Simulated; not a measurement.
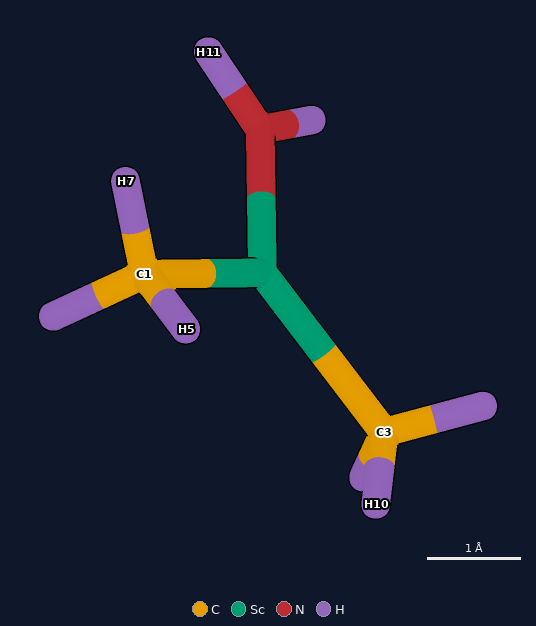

Figure 1. The structure as given in the input (stick view, seen at a tilt; atoms are numbered from 1 in the order of the input). Sticks mark near contacts. Bond lengths as drawn: C–H 1.10 Å, C–Sc 2.20 Å, H–N 1.01 Å and N–Sc 1.98 Å.

# Single-point calculation of C2H8NSc (charge +1)

- system: C2H8NSc, charge +1, multiplicity 3
- method: UKS B97/pcseg-2

The geometry comes from this level: PBE0-D4/def2-TZVP.

Input:
```yaml
crystal:
  periodic: [false, false, false]
  atoms:
    - {symbol: C, position_ang: [-0.668868, 1.790698, -0.823769]}
    - {symbol: Sc, position_ang: [-0.115154, -0.207130, -0.095528]}
    - {symbol: C, position_ang: [1.423286, -0.384039, 1.462967]}
    - {symbol: N, position_ang: [-0.977713, -1.823983, -0.837863]}
    - {symbol: H, position_ang: [0.166208, 2.499755, -0.743756]}
    - {symbol: H, position_ang: [-1.492479, 2.218829, -0.234224]}
    - {symbol: H, position_ang: [-1.001878, 1.800068, -1.869776]}
    - {symbol: H, position_ang: [1.043255, -0.876531, 2.368975]}
    - {symbol: H, position_ang: [2.285675, -0.980113, 1.133452]}
    - {symbol: H, position_ang: [1.813202, 0.594447, 1.772905]}
    - {symbol: H, position_ang: [-1.686669, -1.848566, -1.561587]}
    - {symbol: H, position_ang: [-0.788856, -2.783434, -0.571810]}
basis:
  gaussian: {orbitals: pcseg-2}
total_charge: 1
magnetization: {spin_polarized: true, initial_magnetization: 2}
hamiltonian: {xc: {name: B97}, pseudopotentials: {relativity: scalar}}
scf: {lower_state_search: light}
output: {forces: true}
```

Command:
```bash
dft run in.yaml --threads 4 --pin off --events-out ev --progress --plain --max-ram 10444MiB
```

Log:
```
Error: a molecule whose nuclei and cores have a total charge of 48 cannot have a net charge of 1 together with 2 unpaired electrons
```

What the run reported:

| quantity | value |
| --- | --- |
| outcome | refused by the program |
| hardware | 4 threads of Arm Neoverse V1, 23 GiB of memory available, shared host |

Diagnosis:

A setting was made wrong on purpose: the charge and multiplicity don't fit the number of electrons. The program refused the input: “a molecule whose nuclei and cores have a total charge of 48 cannot have a net charge of 1 together with 2 unpaired electrons”

The run behind this (12 atoms in its input) lasted 0.05 s of wall time on 4 threads of Arm Neoverse V1. The machine was shared, so the time is rough. The program was a development build.
